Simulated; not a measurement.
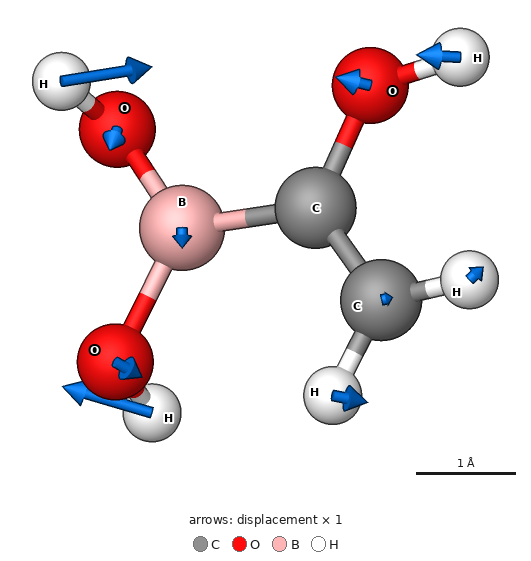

This is a relaxation of C2H5BO3 (coarse preliminary run). The starting structure is drawn; blue arrows show the displacements, at their true length. The two geometries are superimposed by the best rigid fit.

The picture is a ball-and-stick view, seen at a tilt.

The start comes from a force field.

Computed with an electronic-structure code, RKS PBE-D4/def2-SVP. Settings: force threshold 0.03 eV/Å; at most 200 steps.

Q: What happened in the run?

A: Over 11 geometry steps the energy falls by 1.883 eV. The largest force component goes from 3 to 0.023 eV/Å. The largest move after the best rigid fit is that of an H atom, 1.00 Å. By element the largest moves are H 1.00 Å, O 0.39 Å, B 0.22 Å, C 0.13 Å. Some distances before and after: B–O 1.525 → 1.367 Å, H–O 1.065 → 0.977 Å, C–H 1.049 → 1.104 Å, H–O 1.015 → 0.978 Å. Among the angles between lasting bonds that change: C–O–H 123.9° → 109.6°, B–O–H 103.4° → 110.8°, C–C–O 118.5° → 124.4°. Among other motions, groups turn about B–O by about 90°, B–O by about 90°. The run took roughly 40 core-seconds on a shared host.

Hardware used: 4 threads of Arm Neoverse V2. The machine was shared with other jobs. The program was a development build.
